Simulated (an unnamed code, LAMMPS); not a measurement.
# A ladder of settings on liquid Si0.6C0.4 at 3700 K (146 atoms), part 3 of 3

One fixed geometry of liquid Si0.6C0.4 at 3700 K (146 atoms) is solved on a ladder of settings. A setting counts as converged where the r.m.s. difference of forces stays under 1 % of the r.m.s. force.

unnamed code; Kohn-Sham DFT, PBE, PAW (set soft_2), plane waves.

The cell: 88 Si and 58 C. The starting topology of bonds comes from the classical model. Only the Γ point is sampled in the main run, in a cell whose shortest periodic width is 12 Å.

So far. Step 9 (Functional BLYP): Forces differ from the reference by 130 meV/Å r.m.s., 8.1 % of their size; the pressure by +6.0 GPa. Step 10 (K-mesh 2×2×2): Forces differ from the reference by 144 meV/Å r.m.s., 9.0 % of their size, far over a tolerance of 1 %; the energy by -0.29 meV/atom and the pressure by +0.089 GPa. It took 9.7 min and 9 cycles; the reference's time can't be set against it, since the two runs asked for unlike analyses.

**11. Dispersion D3(BJ)**

Semilocal functionals miss long-range dispersion, so a term for it is added. Such a term doesn't depend on the density, so the levels stay.

This step: Kohn-Sham DFT, PBE+D3(BJ), PAW (set soft_2), plane waves (unnamed code).

Input file input.yaml:

```yaml
crystal:
  lattice:
    - [12.1737, 0.0, 0.0]
    - [0.0, 12.1737, 0.0]
    - [0.0, 0.0, 12.1737]
  atoms:
    [... the 146 atom lines of step 3 ...]
kpoints:
  mp_grid: { grid: [1, 1, 1] }
hamiltonian:
  xc: pbe
  dispersion: d3bj
scf:
  occupations: { method: fermi_dirac, width: 0.025 }
output:
  forces: true
  stress: true
  populations: intrinsic
  dos:
    method: { smearing: { sigma: 0.08 } }
    de: 0.1
    projected: { site_lists: { C: [C], Si: [Si] } }
  eigenvalues: true
```

Run with:

```
dft run input.yaml --threads 4 --pin off --max-ram 8192MiB --backend cpu --events-out ev --progress --plain --runs-dir out
```

Numbers of over 12 decimals in the logs are rounded to 6 here.

What it wrote:

```text
[...]
Crystal: 146 atoms, lattice volume = 1804.130 Å³
Basis set: ecut = 420 eV, 35273 PW (Γ), exchange–correlation on 180×180×180 points (8 copies of the dense FFT grid, shifted against one another)
Bands: 438, of which v1, the nominal top of the filled ones, is band 292 counted from 1 (291 counted from 0)
Symmetry: 1 space group operations
[...]
k-points: 1
[...]
SCF iter   1: F=—  HF=-70418.840788 eV  |F-HF|=—  |Δ(HF+E_count)|=         —  Δρ=8.48e-3  dr2=4.17e0  ethr=1.77e-3  ⟨swp⟩=6.0  Hψ=2052  notcnv=0  defer=44
[...]
SCF iter   8: F=—  HF=-70418.365641 eV  |F-HF|=—  |Δ(HF+E_count)|=   1.32e-7  Δρ=2.50e-6  dr2=2.88e-7  ethr=6.79e-10  ⟨swp⟩=2.0  Hψ=614  notcnv=0  defer=118
SCF iter   9: F=-70418.365641 eV  HF=-70418.365641 eV  |F-HF|=7.47e-9  |Δ(HF+E_count)|=   1.79e-8  Δρ=6.82e-7  dr2=2.10e-8  ethr=1.71e-11  ⟨swp⟩=14.0  Hψ=2343  notcnv=0
WARN: dispersion: an atom stands within reach of a switch of its C6 between two reference coordination numbers of its element: through that C6 alone, e_disp changes by 0.025 eV or more while the distances to its neighbours run over a stretch of 0.05 Å that contains this geometry (sites counted from 0 in the run's list of atoms or, [...]
SCF 1 converged in 9 iterations: F = -70418.365641 eV  dr2 = 2.10e-8
[...]
SCF converged after 9 iterations
Free energy (F): -70418.365641 eV
[...]
Internal energy: -70418.255083 eV  (E = F + TS)
E sigma→0 (E₀):  -70418.310362 eV
Entropy (-TS):   -0.110558 eV (-0.757 meV/atom)
Fermi energy:    9.428852 eV
[...]
Σ components = -70418.365641   (vs F -70418.365641, Δ=0.00e0)
--- Forces (eV/Å), atoms counted from 1 ---
  atom   1  Si    -0.11709526    -1.21900569    -4.09216620
  atom   2  Si    -0.31862053    -0.49518169    -0.04276050
  atom   3  Si     0.99419150    -0.24683838     0.95521643
  atom   4  Si     0.53949407    -0.08551097    -0.63482534
[...]
atom 146  C      0.72619649    -0.48921725    -0.59860322
  max |Σ_I F_I| component: 5.86e-5 eV/Å
--- Stress (GPa, compression-positive) ---
        0.954471       1.730440       0.831606
        1.730439       1.386858       1.081230
        0.831606       1.081230       0.340745
  P = ⅓ Tr σ = 0.8940 GPa (8.940 kbar)
--- Band table (eV) ---
[...]
--- intrinsic populations: 146 sites ---
  site symbol       q [e]
     0     Si      3.6423
     1     Si      3.7351
     2     Si      3.6113
[...]
145      C      4.2718
  spilling = -0.000000 (of n_electrons = 584.000000)
```

It took 40 s on 4 threads of Arm Neoverse V1, shared host; peak memory 2.5 GiB.

The program notes that the dispersion model switches parameters near this geometry.

Forces differ from the reference by 46 meV/Å r.m.s., 2.9 % of their size; the pressure by -3.4 GPa. The program warns that the dispersion model switches parameters near this geometry, so part of the change in forces and pressure may be an artefact.

**12. Changed: basis.ecutwfc = "33.1 Ry" and scf.initial_density.chi_scale = 0.1**

Changed here: basis.ecutwfc = "33.1 Ry" and scf.initial_density.chi_scale = 0.1.

This step: Kohn-Sham DFT, PBE, PAW (set soft_2), plane waves (unnamed code).

input.yaml, the sections that differ from step 11:

```yaml
hamiltonian:
  xc: pbe
scf:
  occupations: { method: fermi_dirac, width: 0.025 }
  initial_density: { chi_scale: 0.1 }
output:
  forces: true
  stress: true
  populations: true
  dos:
    method: { smearing: { sigma: 0.15 } }
    de: 0.1
    projected: { site_lists: { C: [C], Si: [Si] } }
  eigenvalues: true
basis:
  ecutwfc: "33.1 Ry"
# crystal, kpoints: as in step 11
```

What it wrote:

```text
[...]
Crystal: 146 atoms, lattice volume = 1804.130 Å³
Basis set: ecut = 450.348442 eV, 39127 PW (Γ), exchange–correlation on 180×180×180 points (8 copies of the dense FFT grid, shifted against one another)
Bands: 438, of which v1, the nominal top of the filled ones, is band 292 counted from 1 (291 counted from 0)
Symmetry: 1 space group operations
[...]
k-points: 1
[...]
SCF iter   1: F=—  HF=-70448.724679 eV  |F-HF|=—  |Δ(HF+E_count)|=         —  Δρ=8.89e-2  dr2=7.12e2  ethr=3.10e-3  ⟨swp⟩=6.0  Hψ=1997  notcnv=0  defer=49
[...]
SCF iter  10: F=—  HF=-70374.153137 eV  |F-HF|=—  |Δ(HF+E_count)|=   2.48e-8  Δρ=3.08e-6  dr2=5.47e-7  ethr=1.11e-9  ⟨swp⟩=3.0  Hψ=693  notcnv=0  defer=118
SCF iter  11: F=-70374.153137 eV  HF=-70374.153137 eV  |F-HF|=3.23e-8  |Δ(HF+E_count)|=   7.07e-9  Δρ=1.03e-6  dr2=5.96e-8  ethr=1.71e-11  ⟨swp⟩=15.0  Hψ=2849  notcnv=0
SCF 1 converged in 11 iterations: F = -70374.153137 eV  dr2 = 5.96e-8
[...]
SCF converged after 11 iterations
Free energy (F): -70374.153137 eV
[...]
Internal energy: -70374.042571 eV  (E = F + TS)
E sigma→0 (E₀):  -70374.097854 eV
Entropy (-TS):   -0.110566 eV (-0.757 meV/atom)
Fermi energy:    9.428770 eV
[...]
Σ components = -70374.153137   (vs F -70374.153137, Δ=0.00e0)
--- Forces (eV/Å), atoms counted from 1 ---
  atom   1  Si    -0.11938125    -1.26329287    -4.32888559
  atom   2  Si    -0.30702316    -0.50339244    -0.04068856
  atom   3  Si     1.03914195    -0.30065414     1.01611443
  atom   4  Si     0.55902150    -0.20954506    -0.58834295
[...]
atom 146  C      0.70015619    -0.50107033    -0.61033679
  max |Σ_I F_I| component: 7.03e-5 eV/Å
--- Stress (GPa, compression-positive) ---
        4.281832       1.792177       0.847184
        1.792177       4.774046       1.076663
        0.847184       1.076663       3.709538
  P = ⅓ Tr σ = 4.2551 GPa (42.551 kbar)
--- Band table (eV) ---
[...]
--- Löwdin populations: 146 sites ---
  site symbol       q [e]
     0     Si      3.5955
     1     Si      3.6847
     2     Si      3.5596
[...]
145      C      4.2279
  spilling = 0.013979 (of n_electrons = 584.000000)
```

Elapsed: 51 s, on 4 threads; peak memory 2.6 GiB.

Forces differ from the reference by 0.52 meV/Å r.m.s., 0.033 % of their size, well within a tolerance of 1 %; the energy by -0.88 meV/atom.

**13. All settings compared**

Differences are against the plane-wave reference (Kohn-Sham DFT, PBE, PAW (set soft_2), plane waves), whose r.m.s. force component is 1.59 eV/Å. Energies are set beside the reference only for runs with its functional, potentials and electron count. The program adds a Pulay correction for the finite basis to its stress, so pressure follows the cutoff otherwise than in a code without one. Times are for 4 threads of Arm Neoverse V1, shared host. The reference's time includes ELF and grids, which some other runs skip.

| run | Δ force, r.m.s. (meV/Å) | share of r.m.s. force (%) | Δ energy (meV/atom) | Δ pressure (GPa) | cycles | time | host memory (GiB) |
| --- | --- | --- | --- | --- | --- | --- | --- |
| reference | - | - | - | - | 9 | 45 s | 2.4 |
| support functions low | 0.947 | 0.0594 | -1.45 | -0.0044 | 11 | 2.5 min | 2.9 |
| cutoff 300 eV | 50.4 | 3.16 | 60.0 | 0.236 | 9 | 25 s | 1.6 |
| accuracy high | 0.004 | 3.0e-4 | 0 | 0 | 11 | 43 s | 2.5 |
| cutoff 500 eV | 0.609 | 0.0382 | -1.14 | -2.0e-4 | 9 | 47 s | 2.9 |
| own harder PAW set (820 eV) | 3.16 | 0.198 | - | 0.0111 | 11 | 1.9 min | 5.6 |
| functional BLYP | 130 | 8.14 | - | 5.99 | 9 | 41 s | 2.5 |
| k-mesh 2×2×2 | 144 | 9.02 | -0.289 | 0.0892 | 9 | 9.7 min | 6.7 |
| dispersion D3(BJ) ‡ | 45.6 | 2.86 | - | -3.36 | 9 | 40 s | 2.5 |
| basis.ecutwfc = "33.1 Ry" and scf.initial_density.chi_scale = 0.1 | 0.521 | 0.0327 | -0.879 | -4.0e-4 | 11 | 51 s | 2.6 |

‡ The program warns that the dispersion model switches parameters near this geometry, so part of these differences may be an artefact.

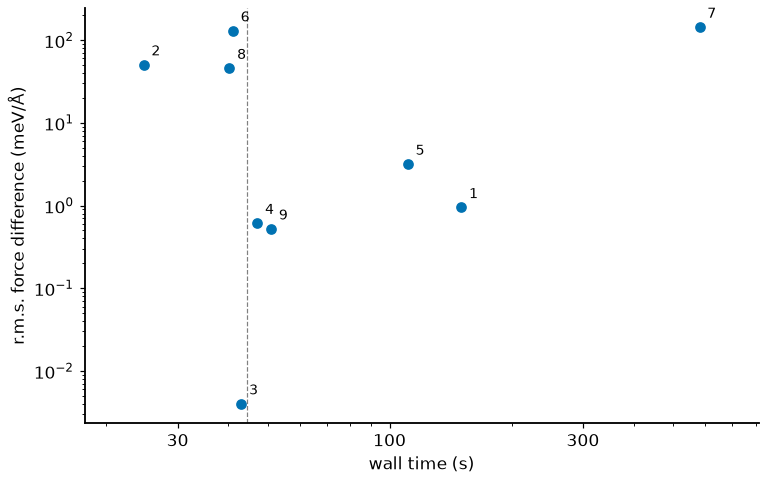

Force difference from the reference against wall time; the dashed line marks the reference's time. Points: 1 support functions low; 2 cutoff 300 eV; 3 accuracy high; 4 cutoff 500 eV; 5 own harder PAW set (820 eV); 6 functional BLYP; 7 k-mesh 2×2×2; 8 dispersion D3(BJ); 9 basis.ecutwfc = "33.1 Ry" and scf.initial_density.chi_scale = 0.1.

**14. The reference in detail**

The comparisons rest on this run, so its electronic structure is set out here.

Length of the force by element:

| element | coordination | atoms | mean length of the force (eV/Å) | spread | least | most |
| --- | --- | --- | --- | --- | --- | --- |
| C | all | 58 | 2.76 | 1.37 | 0.846 | 6.89 |
| Si | all | 88 | 2.26 | 1.13 | 0.368 | 5.98 |

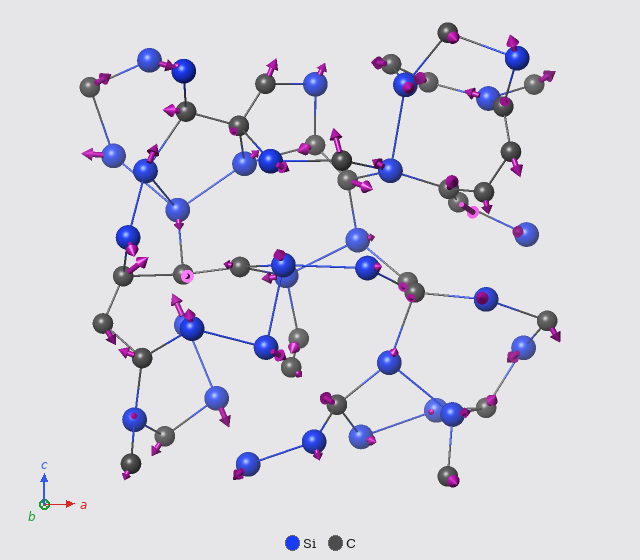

Forces as arrows; the longest in the cell is 6.89 eV/Å. Drawn is a slice 4 Å thick, seen along the normal of the ac plane.

Löwdin charges by element (they lack the spilled electrons, 0.056 e an atom on average):

| element | coordination | atoms | mean charge (e) | spread | least | most |
| --- | --- | --- | --- | --- | --- | --- |
| C | all | 58 | -0.482 | 0.225 | -0.891 | 0.0031 |
| Si | all | 88 | 0.411 | 0.255 | -0.0713 | 1.08 |

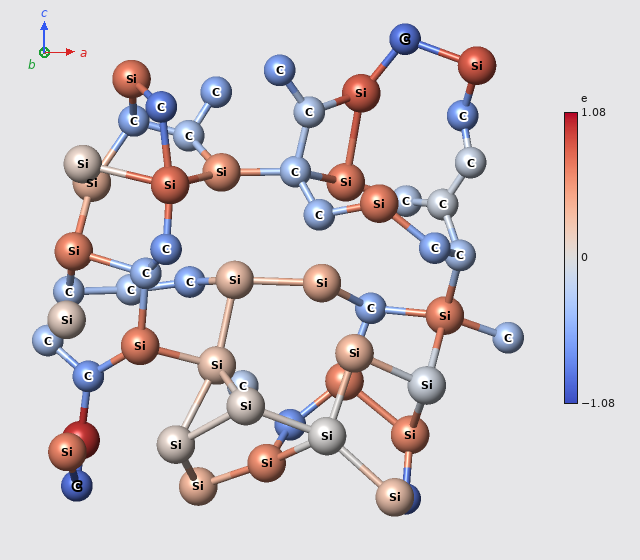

Atoms coloured by Löwdin charge. Drawn is a slice 4 Å thick, seen along the normal of the ac plane. Bonds to atoms that aren't drawn are left out.

States in the cell by windows of 1 eV, zero at the Fermi level; the larger projections on atomic orbitals stand beside the total:

| from (eV) | to (eV) | total | Si p | C p | Si s | C s |
| --- | --- | --- | --- | --- | --- | --- |
| -14 | -13 | 19.1 | 4.5 | 2.8 | 4.8 | 6.9 |
| -13 | -12 | 22.2 | 5.3 | 4.1 | 5.7 | 6.9 |
| -12 | -11 | 22.6 | 5.7 | 5.0 | 7.4 | 4.4 |
| -11 | -10 | 27.3 | 7.0 | 7.1 | 9.2 | 3.9 |
| -10 | -9 | 33.3 | 9.2 | 9.9 | 11.2 | 2.8 |
| -9 | -8 | 33.2 | 9.1 | 11.9 | 9.4 | 2.6 |
| -8 | -7 | 41.7 | 12.0 | 17.0 | 9.7 | 2.8 |
| -7 | -6 | 45.5 | 15.7 | 19.0 | 8.3 | 2.2 |
| -6 | -5 | 49.4 | 19.4 | 20.8 | 6.9 | 1.8 |
| -5 | -4 | 51.5 | 22.5 | 21.1 | 5.6 | 1.8 |
| -4 | -3 | 51.6 | 23.9 | 20.1 | 5.1 | 1.8 |
| -3 | -2 | 49.8 | 24.2 | 17.8 | 5.0 | 1.7 |
| -2 | -1 | 44.9 | 22.4 | 14.9 | 4.7 | 1.5 |
| -1 | 0 | 46.4 | 22.3 | 14.6 | 5.4 | 1.9 |
| 0 | 1 | 46.9 | 22.6 | 13.3 | 5.7 | 2.1 |
| 1 | 2 | 49.4 | 24.3 | 11.1 | 6.8 | 2.5 |
| 2 | 3 | 50.9 | 24.8 | 9.9 | 7.0 | 2.6 |
| 3 | 4 | 56.6 | 26.4 | 9.8 | 7.7 | 2.8 |
| 4 | 5 | 61.3 | 27.3 | 9.6 | 7.7 | 3.2 |

Between -19 and -14 eV lie 46 more states.

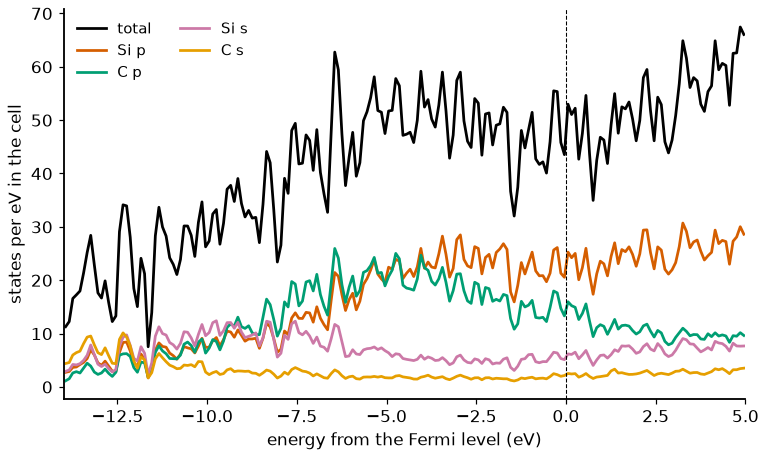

Total and projected density of states, with the broadening of the input.

The levels nearest the highest filled one (over half full), pooled over k-points and spins:

| level less the highest filled one (eV) | occupation |
| --- | --- |
| -0.189 | 2 |
| -0.176 | 2 |
| -0.106 | 2.00 |
| -0.103 | 2.00 |
| -0.0735 | 2.00 |
| 0 | 1.93 |
| 0.0847 | 0.971 |
| 0.100 | 0.674 |
| 0.128 | 0.291 |
| 0.153 | 0.114 |
| 0.194 | 0.023 |
| 0.268 | 0.001 |

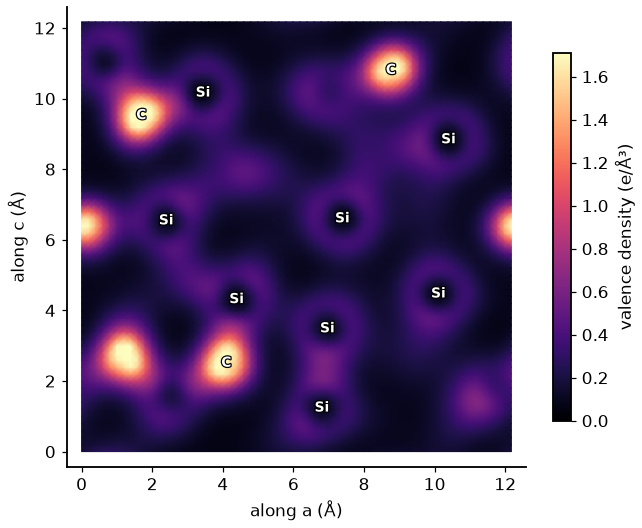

Valence density in the ac plane at fractional y = 0.204, with atoms of Si and C within 0.2 Å of it. It is the smooth field of the valence electrons, not physical close to the nuclei. The map starts off the cell's origin, so that atoms lie inside it.

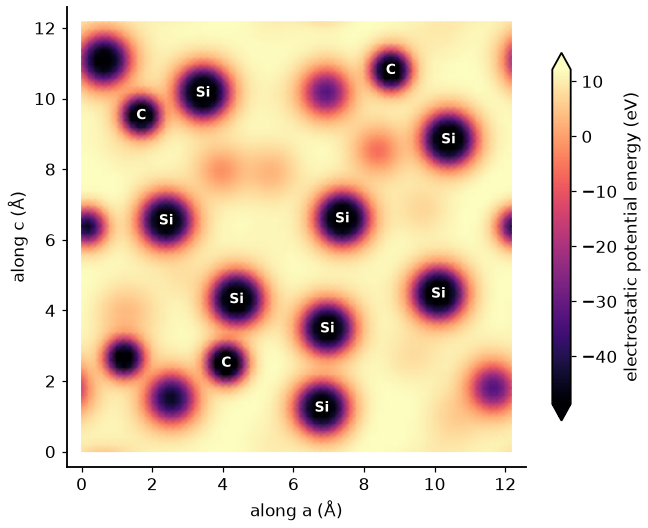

Electrostatic potential energy in the ac plane at fractional y = 0.204, with atoms of Si and C within 0.2 Å of it. With pseudopotentials it is smooth inside the atoms' cores, unlike the true potential. The map starts off the cell's origin, so that atoms lie inside it.

Mean Löwdin charges: C -0.48, Si +0.41 e (they miss 1.4 % of the electrons, so they add up to more than the cell's charge). Within 0.4 eV of the Fermi level the largest share is Si p (50 % of the projected weight).

**15. Local order**

These statistics describe the geometry on which the runs were made.

Density 2.92 g/cm³, 12.36 Å³ an atom.

g(r), total and by pair (bins of 0.2 Å):

| r (Å) | total | Si-Si | Si-C | C-C |
| --- | --- | --- | --- | --- |
| 1.20 | 0.04 | 0.00 | 0.00 | 0.26 |
| 1.40 | 0.60 | 0.00 | 0.00 | 3.81 |
| 1.60 | 0.41 | 0.00 | 0.05 | 2.42 |
| 1.80 | 1.00 | 0.00 | 1.99 | 0.29 |
| 2.00 | 1.10 | 0.09 | 2.21 | 0.00 |
| 2.20 | 0.59 | 0.85 | 0.56 | 0.09 |
| 2.40 | 0.83 | 1.68 | 0.17 | 0.88 |
| 2.60 | 0.96 | 1.26 | 0.69 | 1.08 |
| 2.80 | 1.16 | 1.02 | 1.37 | 0.86 |
| 3.00 | 1.25 | 1.48 | 1.17 | 0.95 |
| 3.20 | 1.50 | 1.64 | 1.39 | 1.54 |
| 3.40 | 1.09 | 1.16 | 1.06 | 1.02 |
| 3.60 | 1.06 | 0.99 | 1.03 | 1.31 |
| 3.80 | 0.89 | 0.71 | 0.92 | 1.21 |
| 4.00 | 0.87 | 0.80 | 0.91 | 0.91 |
| 4.20 | 0.83 | 0.72 | 0.89 | 0.92 |
| 4.40 | 0.90 | 0.75 | 0.97 | 1.01 |
| 4.60 | 0.91 | 0.91 | 0.86 | 1.07 |
| 4.80 | 1.04 | 1.07 | 1.03 | 1.00 |
| 5.00 | 1.02 | 1.14 | 1.01 | 0.77 |
| 5.20 | 1.01 | 1.18 | 0.90 | 0.95 |
| 5.40 | 1.10 | 1.19 | 1.03 | 1.10 |
| 5.60 | 0.97 | 1.00 | 0.97 | 0.93 |
| 5.80 | 1.05 | 1.06 | 1.07 | 0.94 |
| 6.00 | 1.06 | 1.02 | 1.12 | 0.98 |

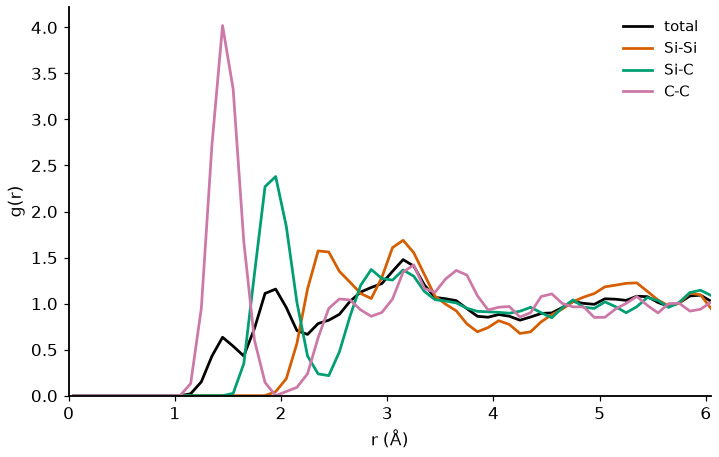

Pair distribution functions, lightly smoothed.

The surroundings of C134, which bears the longest force, nearest first, numbered as they follow in the input and with coordinates relative to it.

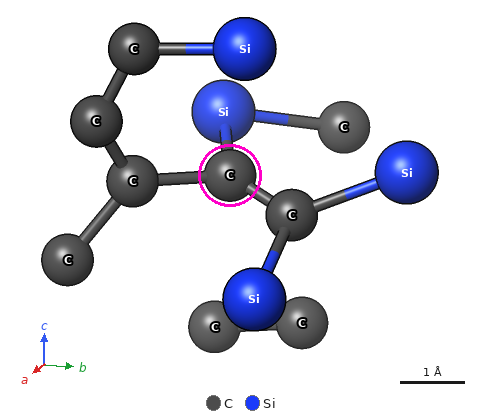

The atoms of the table, within 3.0 Å (arrows a, b, c point along x, y, z); some may hide others; the central atom is ringed.

| atom | x | y | z | distance (Å) | Löwdin charge (e) | Fx | Fy | Fz (eV/Å) |
| --- | --- | --- | --- | --- | --- | --- | --- | --- |
| C134 | 0.00 | 0.00 | 0.00 | 0.00 | -0.23 | 0.01 | -6.68 | 1.71 |
| C99 | 0.34 | 1.13 | -0.47 | 1.27 | -0.34 | 2.63 | 4.83 | -2.00 |
| C109 | 0.87 | -1.34 | 0.02 | 1.60 | -0.08 | 0.41 | -0.34 | -2.04 |
| Si16 | -1.65 | -0.63 | 0.56 | 1.85 | 0.66 | -1.53 | 1.40 | 0.86 |
| C115 | 1.58 | -1.71 | 1.16 | 2.60 | -0.11 | 0.87 | -1.28 | -2.53 |
| Si70 | 1.13 | 0.60 | 2.42 | 2.74 | 1.08 | -2.15 | 0.93 | 0.65 |
| Si36 | 2.21 | 1.11 | -1.36 | 2.82 | 0.48 | -1.10 | 2.08 | 0.25 |
| C92 | -2.70 | 1.03 | 0.17 | 2.90 | -0.47 | 2.65 | -3.10 | -0.82 |
| C133 | 1.26 | -2.30 | -1.25 | 2.90 | -0.32 | -1.23 | 2.70 | 1.58 |
| Si45 | -0.02 | 2.93 | 0.29 | 2.94 | 0.68 | 0.53 | -0.23 | -0.82 |
| C103 | -1.07 | 0.85 | -2.63 | 2.96 | -0.40 | -0.48 | 1.45 | -0.74 |
| C118 | 1.41 | -1.14 | 2.35 | 2.97 | -0.64 | 0.28 | 1.48 | 0.48 |
| C95 | -0.98 | -0.57 | -2.79 | 3.01 | -0.48 | -0.36 | 1.11 | -0.73 |

**16. What came out**

- free energy per atom: -482.0139 eV/atom
- pressure: 4.256 GPa
- r.m.s. force component: 1.594 eV/Å
- wall time of the 10 DFT runs: 19 min

What this shows: Tightening the reference moves its forces by 0.038 % with a cutoff of 500 eV, 9.0 % with the k-mesh 2×2×2 and 3.0e-4 % with the preset high at the same cutoff, so it isn't converged in k-sampling. Of the other numerical variants, basis.ecutwfc = "33.1 Ry" and scf.initial_density.chi_scale = 0.1 (0.033 %) and support functions low (0.059 %) stay within 1 % of the reference; cutoff 300 eV (3.2 %) lies over 1 %. Dispersion D3(BJ) (2.9 %) is in doubt, since the dispersion model switches parameters near this geometry. Among the changes of functional, dispersion, potentials or spin set against this reference that can be judged, functional BLYP moves the forces most, by 130 meV/Å r.m.s. (8.1 %). Left aside here: dispersion D3(BJ) (46 meV/Å). At 146 atoms the run with support functions low takes roughly 3.4 times the time of plane waves (whose run also made extra analyses, so the like-for-like ratio is larger), in 11 SCF cycles against 9. Differences between support functions and plane waves include what basis error the plane-wave run still has.

5 levels are partly filled, by over 2 % (at Γ alone): no clear gap opens at this level.

Caveats: The force components of 1.6 eV/Å r.m.s. hold both thermal displacement and the mismatch between the potential that made the cell and DFT. The pressure of 4.3 GPa is that of one thermal frame, in which the classical model's bond lengths enter as well as the volume, without the kinetic term.

[Logs are printed without paths, hosts, clocks, repeated set-up lines and the standing remarks that a program may print on its own settings, such as how far it seeks lower states.]

[Hosts, paths, dates, database ids (printed as entryN), source tags and the programs' standing remarks are cut or masked in the printed files.]
